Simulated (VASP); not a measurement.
# Bands of 1T-PtTe₂ monolayer along high-symmetry lines

1T-PtTe₂ monolayer, with a = 3.968 Å in the plane. These bands were computed with PBE and spin–orbit coupling in VASP (a plane-wave cutoff of 350 eV and 9 × 9 × 1 k-points). Dots are the computed points. Zero is the top of the valence band.

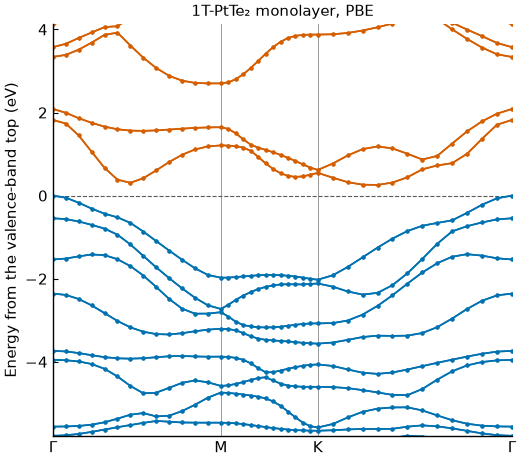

On the lines shown, the highest filled state is at Γ, the lowest empty one between K and Γ (about 31 % of the way from K). That makes an indirect gap of 0.26 eV. Vertical transitions start at 0.91 eV, between Γ and M (about 38 % of the way from Γ). The uppermost set of filled bands, four in number, spans 3.6 eV on these lines. PBE as a rule gives too small a gap, so the measured one is probably larger.

| point | highest filled (eV) | lowest empty (eV) | difference (eV) |
| --- | --- | --- | --- |
| Γ | 0.00 | 1.82 | 1.82 |
| M | −1.98 | 1.21 | 3.18 |
| K | −2.02 | 0.55 | 2.57 |

The run (VASP, SCF and bands, PBE+D3(BJ), spin-orbit, Te2Pt, 3 atoms, k-mesh 9×9×1, cutoff 350 eV) took 45 s on 4 MPI ranks of Intel Xeon 6975P-C (Granite Rapids), shared host.
